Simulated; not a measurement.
Geometry relaxation, with input and output: GeBH4F

- system: GeBH4F, SMILES [BH2][GeH2][F]
- method: RKS PBE-D4/def2-TZVP

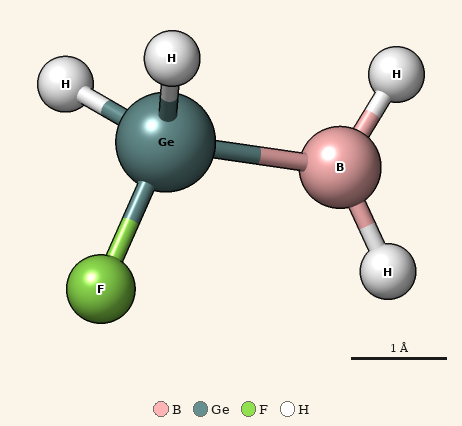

*The input geometry (ball-and-stick view, seen at a tilt). Sticks mark near contacts.*

Input file:
```yaml
crystal:
  periodic: [false, false, false]
  atoms:
    - { symbol: B, position_ang: [-1.004836, 0.248152, -0.722817] }
    - { symbol: Ge, position_ang: [0.644954, -0.097093, 0.451285] }
    - { symbol: F, position_ang: [0.771174, -1.809996, 0.880429] }
    - { symbol: H, position_ang: [-1.761669, -0.641751, -1.049663] }
    - { symbol: H, position_ang: [-1.223433, 1.383818, -1.098404] }
    - { symbol: H, position_ang: [0.591199, 0.667365, 1.808107] }
    - { symbol: H, position_ang: [1.982611, 0.249505, -0.268937] }
basis:
  gaussian: { orbitals: def2-TZVP }
hamiltonian:
  xc: pbe
  dispersion: d4
output:
  forces: true
relax:
  f_tol: 0.003
  max_steps: 120
```

Run on 1 thread of Arm Neoverse V2, 24 GiB of memory available, shared host.

Command:
```bash
dft run input.yaml --threads 1 --pin off --max-ram 2560MiB --backend cpu --events-out ev --progress --plain --runs-dir out
```

Output:
```
The last accepted step is kept in [file] (removed where the run ends without a failure and the disk answers)
Engine: dft, aarch64-unknown-linux-gnu
Functional definition: PBE
  parameter kappa = 0.804
  parameter beta = 0.06672455060314922
  exchange = pbe_x(kappa = kappa, mu = beta*pi^2/3)
  correlation = pbe_c(beta = beta)
859 factors; their error is unknown
mean field evaluation 1: about -59961.5975 eV, gradient 4.7e1 eV
mean field evaluation 2: about -59950.0178 eV, gradient 1.0e2 eV
mean field evaluation 4: about -59965.0854 eV, gradient 4.9e0 eV
mean field evaluation 8: about -59965.1035 eV, gradient 1.7e-1 eV
mean field evaluation 16: about -59965.1035 eV, gradient 2.5e-5 eV
mean field -59965.10350557 eV, -2203.6769080225 hartree, gradient 2.5e-5 eV, S^2 0.000000; 0 other end points of the search recorded, 0 dependent functions left out
the calculation of the forces begins
reference -59965.10354545 eV, -2203.6769094883 hartree; 25, 25 occupied and 109, 109 virtual orbitals, 859 factors
relax step   1: F+E_penalty+E_count = -59965.19806039 eV  Δ(F+E_penalty+E_count) = +0.000e0 eV  max|allowed force component| = 3.062e-1 eV/Å  Δτ_max = 0.0000 Å  (26 SCF iters, accepted)
these checks for a lower state are left out or cut short: starts, cluster_reference, orbital_swaps, neighbouring_geometries, increment
859 factors; their error is unknown
mean field -59965.10922287 eV, -2203.6771181296 hartree, gradient 2.2e-5 eV, S^2 0.000000; 0 other end points of the search recorded, 0 dependent functions left out
the calculation of the forces begins
reference -59965.10926270 eV, -2203.6771195934 hartree; 25, 25 occupied and 109, 109 virtual orbitals, 859 factors
relax step   2: F+E_penalty+E_count = -59965.20376515 eV  Δ(F+E_penalty+E_count) = -5.705e-3 eV  max|allowed force component| = 9.253e-2 eV/Å  Δτ_max = 0.0115 Å  (30 SCF iters, accepted)
these checks for a lower state are left out or cut short: starts, cluster_reference, orbital_swaps, neighbouring_geometries, increment
859 factors; their error is unknown
mean field -59965.10988487 eV, -2203.6771424576 hartree, gradient 2.1e-5 eV, S^2 0.000000; 0 other end points of the search recorded, 0 dependent functions left out
the calculation of the forces begins
reference -59965.10992471 eV, -2203.6771439216 hartree; 25, 25 occupied and 109, 109 virtual orbitals, 859 factors
relax step   3: F+E_penalty+E_count = -59965.20447805 eV  Δ(F+E_penalty+E_count) = -7.129e-4 eV  max|allowed force component| = 2.145e-2 eV/Å  Δτ_max = 0.0117 Å  (30 SCF iters, accepted)
these checks for a lower state are left out or cut short: starts, cluster_reference, orbital_swaps, neighbouring_geometries, increment
859 factors; their error is unknown
mean field evaluation 32: about -59965.1099 eV, gradient 1.2e-1 eV
mean field -59965.10995351 eV, -2203.6771449802 hartree, gradient 1.5e-5 eV, S^2 0.000000; 0 other end points of the search recorded, 0 dependent functions left out
the calculation of the forces begins
reference -59965.10999336 eV, -2203.6771464444 hartree; 25, 25 occupied and 109, 109 virtual orbitals, 859 factors
relax step   4: F+E_penalty+E_count = -59965.20453223 eV  Δ(F+E_penalty+E_count) = -5.417e-5 eV  max|allowed force component| = 7.071e-3 eV/Å  Δτ_max = 0.0028 Å  (23 SCF iters, accepted)
these checks for a lower state are left out or cut short: starts, cluster_reference, orbital_swaps, neighbouring_geometries, increment
859 factors; their error is unknown
mean field -59965.10997063 eV, -2203.6771456091 hartree, gradient 2.4e-5 eV, S^2 0.000000; 0 other end points of the search recorded, 0 dependent functions left out
the calculation of the forces begins
reference -59965.11001048 eV, -2203.6771470737 hartree; 25, 25 occupied and 109, 109 virtual orbitals, 859 factors
relax step   5: F+E_penalty+E_count = -59965.20454999 eV  Δ(F+E_penalty+E_count) = -1.777e-5 eV  max|allowed force component| = 3.925e-3 eV/Å  Δτ_max = 0.0030 Å  (23 SCF iters, accepted)
these checks for a lower state are left out or cut short: starts, cluster_reference, orbital_swaps, neighbouring_geometries, increment
859 factors; their error is unknown
mean field -59965.10996821 eV, -2203.6771455204 hartree, gradient 1.5e-5 eV, S^2 0.000000; 0 other end points of the search recorded, 0 dependent functions left out
the calculation of the forces begins
reference -59965.11000807 eV, -2203.6771469851 hartree; 25, 25 occupied and 109, 109 virtual orbitals, 859 factors
relax step   6: F+E_penalty+E_count = -59965.20455161 eV  Δ(F+E_penalty+E_count) = -1.614e-6 eV  max|allowed force component| = 7.136e-4 eV/Å  Δτ_max = 0.0009 Å  (21 SCF iters, accepted)
859 factors; their error is unknown
mean field evaluation 64: about -59965.1100 eV, gradient 9.3e-5 eV
```

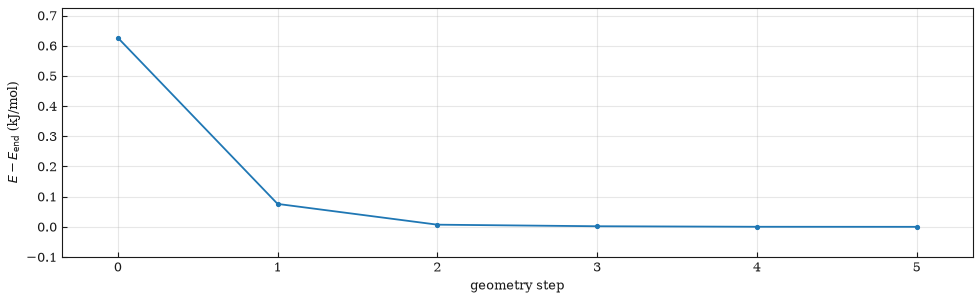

*Progress of the relaxation, step by step (the first geometry is step 0 here and step 1 in the log).*

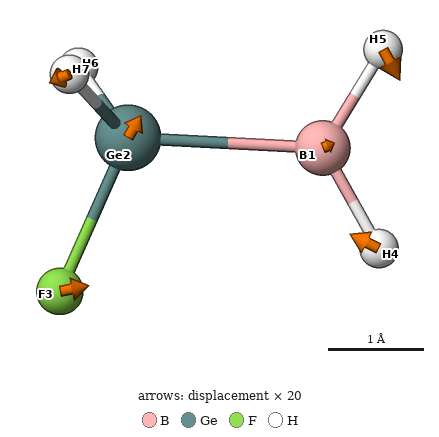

*The starting structure with the displacements as orange arrows, magnified 20 times (ball-and-stick view, seen on its broad side). The two geometries are laid on each other by the best rigid fit.*

The largest move after the best rigid fit is that of H5, 0.019 Å. Largest moves by element: H 0.019 Å, F 0.016 Å, Ge 0.014 Å, B 0.007 Å. Distances before and after: B1–H5 1.216 → 1.201 Å, B1–H4 1.213 → 1.198 Å, Ge2–F3 1.770 → 1.775 Å, Ge2–H6 1.558 → 1.554 Å. Over 5 geometry steps the energy falls by 0.63 kJ/mol. The largest force component goes from 0.31 to 0.00071 eV/Å. (Atoms are counted from 1 in the order of the input.)

```
mean field -59965.10996821 eV, -2203.6771455204 hartree, gradient 1.5e-5 eV, S^2 0.000000; 1 other end points of the search recorded, 0 dependent functions left out
the calculation of the forces begins
reference -59965.11000807 eV, -2203.6771469851 hartree; 25, 25 occupied and 109, 109 virtual orbitals, 859 factors
Total energy: -59965.20459146 eV, -2203.6806228608 hartree
Atom 0 at    -1.009221     0.252248    -0.726591 Å, force    -0.000112     0.000154    -0.000088 eV/Å
Atom 1 at     0.642693    -0.083874     0.447208 Å, force    -0.000423     0.000714    -0.000391 eV/Å
Atom 2 at     0.759503    -1.803472     0.871580 Å, force    -0.000141    -0.000682     0.000080 eV/Å
Atom 3 at    -1.746767    -0.637733    -1.041137 Å, force    -0.000060    -0.000285    -0.000015 eV/Å
Atom 4 at    -1.235425     1.369810    -1.103120 Å, force     0.000291    -0.000179     0.000211 eV/Å
Atom 5 at     0.601584     0.659833     1.810835 Å, force     0.000047     0.000169     0.000414 eV/Å
Atom 6 at     1.987632     0.243189    -0.258776 Å, force     0.000398     0.000110    -0.000211 eV/Å
Dipole moment:    -0.134322     0.433141    -0.177155 e Å
```

Trajectory as extended XYZ (Å, eV, eV/Å), 6 frames, from step=1 to step=6:
```
7
Properties=species:S:1:pos:R:3:forces:R:3 step=1 energy=-59965.19806
B    -1.0048    0.2482   -0.7228   -0.2703   0.0344  -0.1881
Ge    0.6450   -0.0971    0.4513    0.0055   0.1904  -0.0344
F     0.7712   -1.8100    0.8804    0.0141  -0.0696   0.0234
H    -1.7617   -0.6418   -1.0497    0.2082   0.2478   0.0892
H    -1.2234    1.3838   -1.0984    0.0594  -0.3062   0.1017
H     0.5912    0.6674    1.8081    0.0227  -0.0578  -0.0424
H     1.9826    0.2495   -0.2689   -0.0396  -0.0391   0.0504
7
Properties=species:S:1:pos:R:3:forces:R:3 step=2 energy=-59965.20376
B    -1.0100    0.2474   -0.7262   -0.0842   0.0337  -0.0627
Ge    0.6417   -0.0888    0.4475    0.0128   0.0694  -0.0053
F     0.7703   -1.8027    0.8784   -0.0014  -0.0680   0.0128
H    -1.7598   -0.6351   -1.0498    0.0748   0.0654   0.0366
H    -1.2274    1.3730   -1.0988    0.0154  -0.0925   0.0289
H     0.5998    0.6612    1.8087   -0.0054  -0.0050  -0.0101
H     1.9854    0.2450   -0.2598   -0.0121  -0.0030  -0.0001
7
Properties=species:S:1:pos:R:3:forces:R:3 step=3 energy=-59965.20448
B    -1.0089    0.2502   -0.7259    0.0059   0.0068   0.0017
Ge    0.6425   -0.0865    0.4475   -0.0070   0.0214  -0.0085
F     0.7637   -1.8042    0.8743    0.0023  -0.0172   0.0050
H    -1.7500   -0.6347   -1.0435   -0.0074  -0.0157  -0.0016
H    -1.2301    1.3693   -1.0998   -0.0034   0.0098  -0.0039
H     0.5980    0.6612    1.8088    0.0049  -0.0026   0.0037
H     1.9847    0.2446   -0.2615    0.0047  -0.0027   0.0037
7
Properties=species:S:1:pos:R:3:forces:R:3 step=4 energy=-59965.20453
B    -1.0094    0.2511   -0.7266    0.0024   0.0029   0.0030
Ge    0.6422   -0.0854    0.4471    0.0016   0.0067  -0.0008
F     0.7627   -1.8040    0.8736   -0.0014  -0.0044   0.0000
H    -1.7492   -0.6359   -1.0427   -0.0026  -0.0071  -0.0011
H    -1.2324    1.3698   -1.1013   -0.0017   0.0039  -0.0025
H     0.6001    0.6604    1.8096    0.0000  -0.0008   0.0016
H     1.9861    0.2440   -0.2597    0.0017  -0.0012  -0.0002
7
Properties=species:S:1:pos:R:3:forces:R:3 step=5 energy=-59965.20455
B    -1.0094    0.2519   -0.7266    0.0023   0.0004   0.0009
Ge    0.6427   -0.0841    0.4472   -0.0019  -0.0035  -0.0002
F     0.7602   -1.8037    0.8720   -0.0003   0.0039  -0.0012
H    -1.7475   -0.6374   -1.0415    0.0004  -0.0003   0.0004
H    -1.2346    1.3699   -1.1027   -0.0009  -0.0001  -0.0005
H     0.6012    0.6600    1.8106    0.0003  -0.0001   0.0005
H     1.9875    0.2435   -0.2589    0.0003  -0.0003   0.0000
7
Properties=species:S:1:pos:R:3:forces:R:3 step=6 energy=-59965.20455
B    -1.0092    0.2522   -0.7266   -0.0001   0.0002  -0.0001
Ge    0.6427   -0.0839    0.4472   -0.0004   0.0007  -0.0004
F     0.7595   -1.8035    0.8716   -0.0001  -0.0007   0.0001
H    -1.7468   -0.6377   -1.0411   -0.0001  -0.0003   0.0000
H    -1.2354    1.3698   -1.1031    0.0003  -0.0002   0.0002
H     0.6016    0.6598    1.8108    0.0000   0.0002   0.0004
H     1.9876    0.2432   -0.2588    0.0004   0.0001  -0.0002
```

Summary:

```csv
quantity,value
outcome,converged
total energy,−59965.2046 eV
mean-field energy,−59965.1100 eV
largest force (length of the vector) at the end,0.001 eV/Å
wall time,18 s
peak memory,0.21 GiB
```
